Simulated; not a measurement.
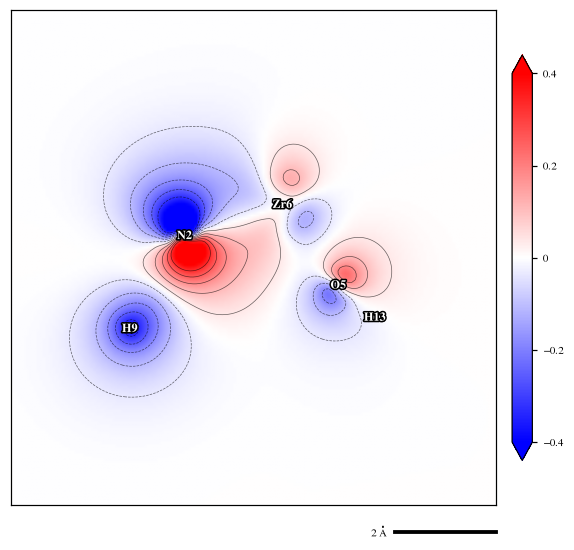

*CH$_{7}$NO$_{3}$Zr. The HOMO on the plane of atoms N2, Zr6 and O5 (values in Å⁻³ᐟ²; the overall sign is arbitrary).*

Geometry: PBE0-D4/def2-SVP; core potentials replace the inner electrons of Zr.

Level of theory: isolated molecule in a Gaussian basis; Kohn-Sham density functional theory, functional PBE0.

```xyz
13

C     1.3613   -1.3213    0.9827
N     1.0368   -0.5099   -0.1654
O    -2.1345   -0.2278   -0.8680
O    -0.0360    1.9068   -1.9050
O    -0.8221    1.6603    1.2632
Zr   -0.5327    0.7664   -0.4264
H     0.6415   -1.1346    1.7975
H     1.3250   -2.4082    0.7739
H     2.3638   -1.1012    1.3978
H     1.7046   -0.6474   -0.9222
H    -2.7577   -0.9228   -1.0691
H    -0.0578    2.5521   -2.6093
H    -1.1618    2.1669    1.9978
```

**Where does this orbital lie, and at what energy?**

By Hirshfeld shares it lies mainly on N2 (about 55 %), Zr6 (about 15 %) and C1 (about 10 %). Its energy is −6.41 eV.

The run behind this (13 atoms in its input) needed 9.9 s of wall time on 2 threads of Arm Neoverse V1. Launch command: `dft run input.yaml --threads 2 --pin off --max-ram 6090MiB --events-out events.jsonl --progress --plain --runs-dir runs`. The host was shared with other jobs. The program was a development build.
